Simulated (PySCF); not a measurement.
**M06-2X/cc-pVTZ run of CHO+ (SMILES C#[O+])**

Aim: the energy change on altering one bond length of CHO+ at M06-2X/cc-pVTZ, from 2 runs. Input form: a Python script.

The results are computed with PySCF 2.14.0.

4 further runs of the same task are left out: 1 that didn't finish, 3 set aside as unsound or not needed.

## (1) Starting point

CHO+ has 3 atoms, charge +1, and is taken as a singlet. SMILES: `C#[O+]`. Geometry: relaxed at GFN2-xTB.

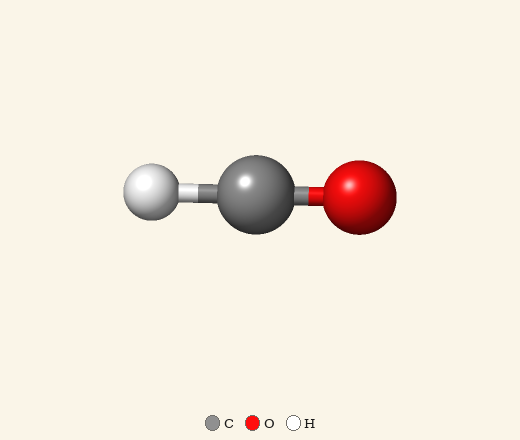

The structure, seen from a chosen angle (carbon grey, oxygen red, hydrogen white).

## (2) The energy at M06-2X/cc-pVTZ

input.py reads:

```python
from pyscf import gto, dft

system = gto.M(
    atom='C 0.000660 0.002380 0.000800; O 0.164200 1.060720 0.207090; H -0.164860 -1.063100 -0.207890',
    verbose=3,
    basis='cc-pvtz',
    max_memory=1860,
    charge=1,
)

ks = dft.RKS(system)
ks.xc = 'm06-2x'
ks.grids.level = 5
ks.conv_tol = 1e-10
ks.kernel()
if not ks.converged:
    ks = ks.newton().run(ks.mo_coeff, ks.mo_occ)

e_tot = ks.e_tot
print('E = %.10f Eh' % e_tot)
```

Launch:

```
$ OMP_NUM_THREADS=1 python input.py
```

The log of the run:

```text
converged SCF energy = -113.547255591034
E = -113.5472555910 Eh
```

Run time: 10 s. Hardware: 1 thread of Arm Neoverse V1, shared host; peak memory 0.4 GiB.

## (3) The distorted shape at the same level

job.py reads:

```python
from pyscf import gto, dft

molecule = gto.M(
    atom='''
C      0.199285     1.280963     0.251229
O      0.362825     2.339303     0.457519
H     -0.164860    -1.063100    -0.207890
''',
    charge=1,
    spin=0,
    basis='cc-pvtz',
    verbose=3,
    max_memory=1860,
)

myscf = dft.RKS(molecule)
myscf.xc = 'm06-2x'
myscf.conv_tol = 1e-10
myscf.grids.level = 5
myscf.kernel()
if not myscf.converged:
    myscf = myscf.newton().run(myscf.mo_coeff, myscf.mo_occ)

e_final = myscf.e_tot
print(f'total energy: {e_final:.8f} hartree')
```

Launch:

```
$ OMP_NUM_THREADS=1 python job.py
```

The log of the run:

```text
converged SCF energy = -113.381172373281
total energy: -113.38117237 hartree
```

Run time: 9.9 s. Hardware: 1 thread of Arm Neoverse V1, shared host; peak memory 0.4 GiB.

## (4) Summary of results

At M06-2X/cc-pVTZ:

```
                                                         quantity          value
                                        first shape: total energy  -113.54726 Eh
                                         first shape: HOMO energy      -24.66 eV
                                         first shape: LUMO energy       -8.59 eV
                                       first shape: HOMO–LUMO gap       16.07 eV
                                    distorted shape: total energy  -113.38117 Eh
                                     distorted shape: HOMO energy      -20.07 eV
                                     distorted shape: LUMO energy      -13.35 eV
                                   distorted shape: HOMO–LUMO gap        6.72 eV
energy change with the C1–H3 bond stretched from 1.098 to 2.416 Å       4.519 eV
```

With the C1–H3 bond stretched from 1.098 to 2.416 Å the energy rises by 4.52 eV (436 kJ/mol). The first shape isn't relaxed at this level, so the change isn't measured from a minimum. Mulliken charges (first shape) run from +0.19 on O2 to +0.51 on C1.
